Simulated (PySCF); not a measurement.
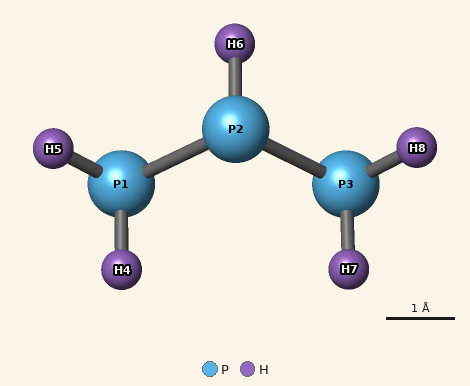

Figure 1. The input geometry of run A (ball-and-stick view, seen on its broad side; atoms are numbered from 1 in the order of the input). Bond lengths as drawn: H–P 1.43 Å and P–P 2.25 Å.

# Two runs on P3H5

System: P3H5, SMILES PPP.
Method of run A: GIAO PBE0/cc-pVTZ NMR shielding, non-relativistic, gas phase (PySCF 2.14.0).

The geometry comes from this level: PBE0-D3(BJ)/def2-SVP. Text and figures count atoms from 1; the logs count them from 0 in places.

### Input, run A
```
{"job": {"kind": "nmr", "xc": "PBE0", "basis": "cc-pVTZ", "pop": true}, "charge": 0, "multiplicity": 1}
P      1.698040    -0.176321    -0.175661
P     -0.012299    -0.500508     1.245498
P     -1.607450    -0.356282    -0.329040
H      1.626795     1.248307    -0.061822
H      2.682396    -0.263310     0.858867
H      0.070036    -1.924960     1.120899
H     -1.717855     1.064619    -0.201568
H     -2.666499    -0.576398     0.607396
```

The first line tells a small driver script what to run in PySCF; the rest is the geometry in Å.

Launched with:
```bash
OMP_NUM_THREADS=1 python <driver script> task.json out
```

Hardware: 1 CPU thread, shared host.

### Output (run A)
```
coarse grid: 7976 points
cycle   1  E = -1026.6877810861  dE = -9.297e-02  |g| = 1.372e-01  |ddm| = 4.354e+00
cycle   2  E = -1026.6910472489  dE = -3.266e-03  |g| = 5.847e-02  |ddm| = 4.682e-01
cycle   3  E = -1026.6918301063  dE = -7.829e-04  |g| = 3.725e-02  |ddm| = 1.988e-01
cycle   4  E = -1026.6922770474  dE = -4.469e-04  |g| = 5.259e-03  |ddm| = 6.380e-02
cycle   5  E = -1026.6922848735  dE = -7.826e-06  |g| = 2.774e-03  |ddm| = 1.346e-02
final grid: 62640 points
cycle   6  E = -1026.7085723769  dE = -1.962e-05  |g| = 5.884e-03  |ddm| = 4.109e-02
cycle   7  E = -1026.7085680932  dE =  4.284e-06  |g| = 6.506e-03  |ddm| = 2.232e-02
cycle   8  E = -1026.7085821054  dE = -1.401e-05  |g| = 1.001e-03  |ddm| = 1.267e-02
cycle   9  E = -1026.7085824121  dE = -3.067e-07  |g| = 1.415e-04  |ddm| = 1.759e-03
cycle  10  E = -1026.7085824188  dE = -6.650e-09  |g| = 3.679e-05  |ddm| = 2.791e-04
cycle  11  E = -1026.7085824192  dE = -4.666e-10  |g| = 6.730e-06  |ddm| = 5.647e-05
converged SCF energy = -1026.7085824192

GIAO shielding tensors (ppm)
atom      isotropic    diamagn.    paramagn.     s11        s22        s33       span
  0 P      529.387     967.100    -437.712    457.931    545.979    584.252    126.321
  1 P      488.227     966.638    -478.411    415.481    483.919    565.281    149.800
  2 P      529.302     967.135    -437.833    457.788    546.089    584.030    126.241
  3 H       29.041      29.300      -0.259     24.202     27.356     35.566     11.365
  4 H       28.391      28.493      -0.102     23.361     26.023     35.789     12.428
  5 H       28.595      29.050      -0.455     23.802     26.827     35.157     11.355
  6 H       29.031      29.306      -0.275     24.194     27.317     35.583     11.388
  7 H       28.384      28.507      -0.123     23.369     26.020     35.765     12.396
```

For run B the input was changed thus:
```diff
-"basis": "cc-pVTZ"
+"basis": "cc-pVDZ"
```

What does this change do to the results?

The total energy of run B is 27.6 kcal/mol higher, which measures the change of settings and not a stability. The HOMO goes from −6.61 to −6.54 eV. The LUMO goes from −0.41 to −0.15 eV. The dipole moment goes from 0.64 to 0.74 D. Of all shieldings, the largest change is that of P2, by +41.0 ppm. The number of SCF iterations is the same. The basis functions go from 172 to 79.

### Output (run B)
```
coarse grid: 7976 points
cycle   1  E = -1026.6455409697  dE = -6.641e-02  |g| = 8.700e-02  |ddm| = 4.442e+00
cycle   2  E = -1026.6479651237  dE = -2.424e-03  |g| = 5.666e-02  |ddm| = 4.215e-01
cycle   3  E = -1026.6490197766  dE = -1.055e-03  |g| = 1.981e-02  |ddm| = 1.942e-01
cycle   4  E = -1026.6491531545  dE = -1.334e-04  |g| = 6.650e-03  |ddm| = 5.878e-02
cycle   5  E = -1026.6491696733  dE = -1.652e-05  |g| = 1.549e-03  |ddm| = 1.963e-02
cycle   6  E = -1026.6491705621  dE = -8.889e-07  |g| = 3.024e-04  |ddm| = 4.123e-03
final grid: 62640 points
cycle   7  E = -1026.6645382759  dE = -6.512e-06  |g| = 1.950e-03  |ddm| = 4.020e-02
cycle   8  E = -1026.6645387675  dE = -4.916e-07  |g| = 1.630e-03  |ddm| = 1.198e-02
cycle   9  E = -1026.6645396817  dE = -9.142e-07  |g| = 2.341e-04  |ddm| = 5.229e-03
cycle  10  E = -1026.6645397026  dE = -2.093e-08  |g| = 3.396e-05  |ddm| = 4.772e-04
cycle  11  E = -1026.6645397029  dE = -3.299e-10  |g| = 1.947e-05  |ddm| = 1.122e-04
converged SCF energy = -1026.6645397029

GIAO shielding tensors (ppm)
atom      isotropic    diamagn.    paramagn.     s11        s22        s33       span
  0 P      569.367     965.908    -396.541    501.882    585.462    620.759    118.877
  1 P      529.276     966.258    -436.982    453.598    533.179    601.050    147.452
  2 P      569.397     965.936    -396.540    501.946    585.571    620.673    118.727
  3 H       29.165      29.373      -0.208     24.153     27.363     35.978     11.825
  4 H       28.578      28.514       0.063     23.355     26.132     36.247     12.892
  5 H       28.698      29.137      -0.439     23.905     26.773     35.414     11.509
  6 H       29.156      29.378      -0.221     24.146     27.326     35.996     11.850
  7 H       28.572      28.530       0.042     23.361     26.128     36.226     12.865
```

### The two runs side by side

| quantity | run A | run B |
| --- | --- | --- |
| outcome | converged | converged |
| total energy (hartree) | −1026.708582 | −1026.664540 |
| HOMO (eV) | −6.61 | −6.54 |
| LUMO (eV) | −0.41 | −0.15 |
| dipole moment (D) | 0.64 | 0.74 |
| shielding of P1 (ppm) | 529.4 | 569.4 |
| shielding of P2 (ppm) | 488.2 | 529.3 |
| shielding of P3 (ppm) | 529.3 | 569.4 |
| shielding of H4 (ppm) | 29.0 | 29.2 |
| shielding of H5 (ppm) | 28.4 | 28.6 |
| shielding of H7 (ppm) | 29.0 | 29.2 |
| shielding of H8 (ppm) | 28.4 | 28.6 |
| SCF iterations | 11 | 11 |
| basis functions | 172 | 79 |
| wall time (shared host) | 10 s | 3.8 s |

Hardware for the timed runs behind this: one thread of Arm Neoverse V1. The machines were shared with other jobs.
